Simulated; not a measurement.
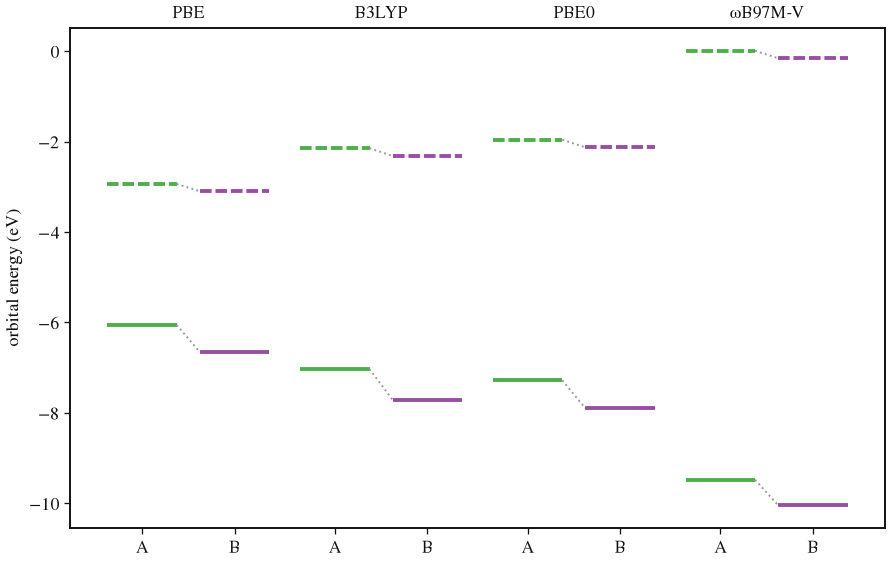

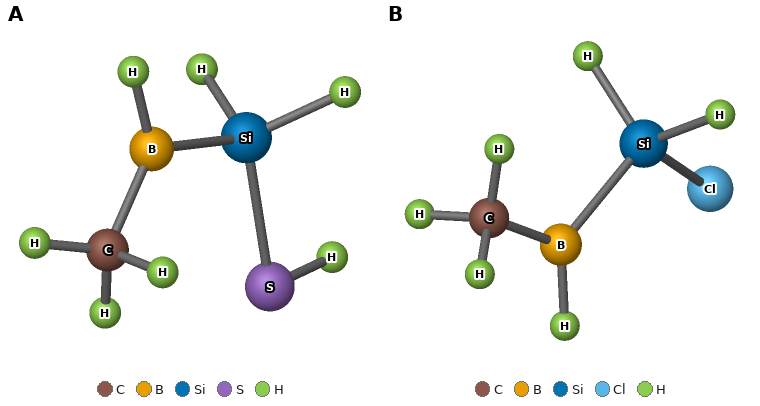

One change: A, CH₇BSSi (SMILES CB[SiH2]S), becomes B, CH₆BClSi (SMILES CB[SiH2]Cl). SH on Si is replaced by Cl. HOMO (solid) and LUMO (dashed) computed in def2-TZVPP at PBE0-D4/def2-TZVP geometries, both minima by their frequencies, gas phase. Empty levels above zero depend strongly on the basis.

What does the change do to HOMO and LUMO?

Answer. PBE: the HOMO falls by 0.60 eV, the LUMO falls by 0.16 eV, and the separation goes from 3.12 to 3.56 eV. B3LYP: the HOMO falls by 0.68 eV, the LUMO falls by 0.17 eV, and the separation goes from 4.89 to 5.39 eV. PBE0: the HOMO falls by 0.62 eV, the LUMO falls by 0.17 eV, and the separation goes from 5.32 to 5.77 eV. ωB97M-V: the HOMO falls by 0.57 eV, the LUMO falls by 0.17 eV, and the separation goes from 9.49 to 9.89 eV.

Do the functionals agree on the effect?

Answer. They agree on the direction for both levels; the HOMO shift lies between −0.68 and −0.57 eV and the LUMO shift between −0.17 and −0.16 eV, while the separations themselves differ by up to 6.4 eV between functionals.

Known limits of this run: one conformer of each flexible molecule.
